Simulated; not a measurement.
# Si on the Ga site in GaAs: how the atoms around it move

Si on the Ga site in GaAs, a crystal with space group F4̄3m: neutral, in a supercell of 54 atoms whose total spin moment was set to 1 μB. The atoms were relaxed with r²SCAN.

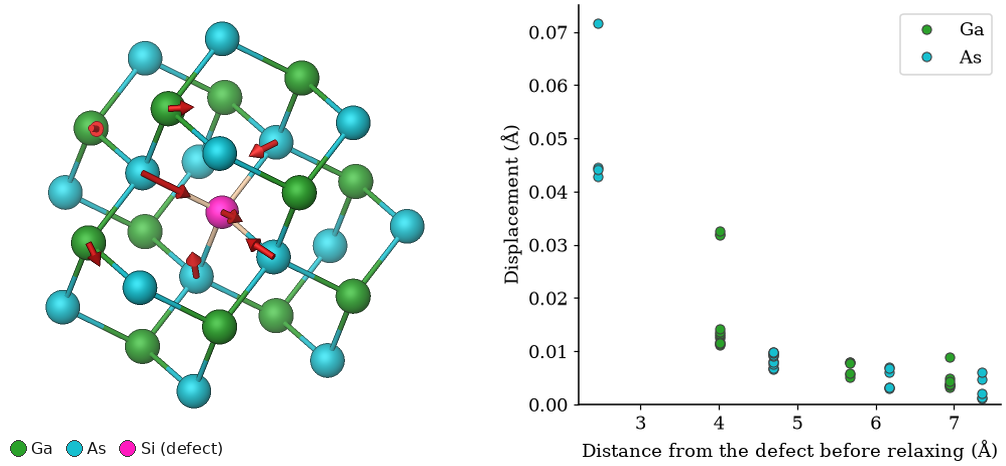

Left: the surroundings of the defect before relaxing, with arrows 21 times as long as the displacements. Right: how far each other atom moves.

The nearest neighbours of the Si atom are four As. Their distance from it shrinks from 2.45 to 2.40 Å on average. The largest displacement of another atom is 0.07 Å; beyond 6.0 Å, half the shortest distance between a defect and its periodic image, no atom moves by more than 0.01 Å.

Run time: 55 min on 4 threads of Arm Neoverse V2, shared host (relaxation of atoms, r2SCAN, spin-polarised, Ga26SiAs27, 54 atoms, k-mesh 2×2×2, cutoff 500 eV).
